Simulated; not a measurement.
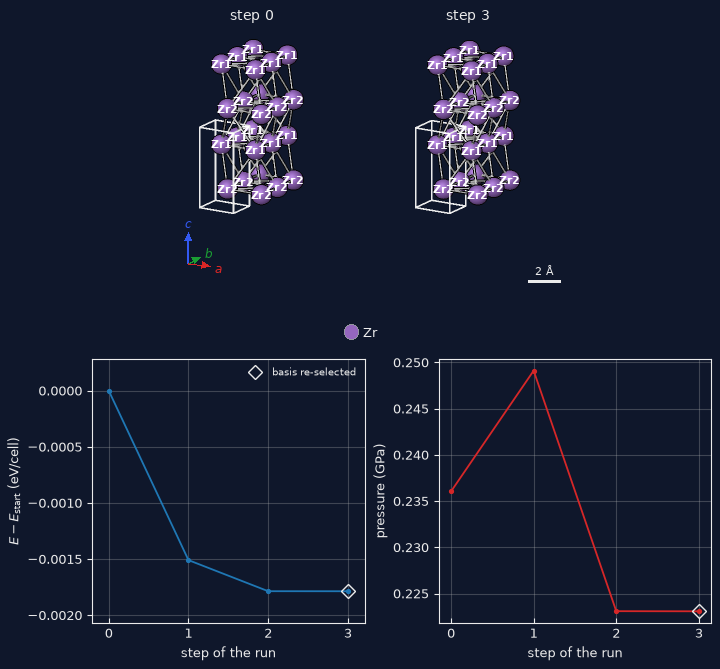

First and last geometry of a relaxation of solid Zr (built on the hcp type), with the history of the run. A ball-and-stick model of the cell of the calculation, repeated 2 × 3 × 2 with one cell outlined, seen slightly off an axis.

Case: volume 23.377 Å^3/atom.

Method: DFT HSE06, scalar-relativistic, plane waves, PAW.

Input
```yaml
crystal:
  lattice:
    - [3.2362356889, 0.0, 0.0]
    - [-1.6181178444, 2.8026623192, 0.0]
    - [0.0, 0.0, 5.1546879186]
  atoms:
    - { symbol: Zr, position: [0.3333333333, 0.6666666667, 0.75] }
    - { symbol: Zr, position: [0.6666666667, 0.3333333333, 0.25] }
basis:
  ecutwfc: 600
  ecutrho_ratio: 5
kpoints:
  mp_grid: { grid: [8, 8, 4] }
hamiltonian:
  xc: hse06
scf:
  occupations: { method: gaussian, width: 0.05 }
output:
  forces: true
  stress: true
  eigenvalues: true
relax:
  f_tol: 0.01
  max_steps: 40
  cell: { stress_tol: 0.1, fix: [volume] }
```

Read the history and describe the run.

It converged. The atoms keep their places relative to the cell (all moves are under 0.005 Å). The drawn cell changes at constant volume: a = b 3.236 → 3.249 Å (+0.4 %), c 5.155 → 5.116 Å (−0.8 %). Among the contacts that change: Zr1–Zr1 3.236 → 3.249 Å, Zr1–Zr2 3.183 → 3.172 Å. The space group stays P6_3/mmc (No. 194). After 2 accepted moves (3 points after the start) the energy has fallen by 1.8 meV per cell of the calculation. All forces vanish by symmetry, so only the cell relaxes. Pressure: 0.24 GPa at the start and 0.22 GPa at the end. At 1 point the geometry stayed and the basis and grid were re-selected for the new cell (energy shift of less than 0.05 meV per cell of the calculation at most each time). The run took of the order of 8 core-minutes on a shared host.
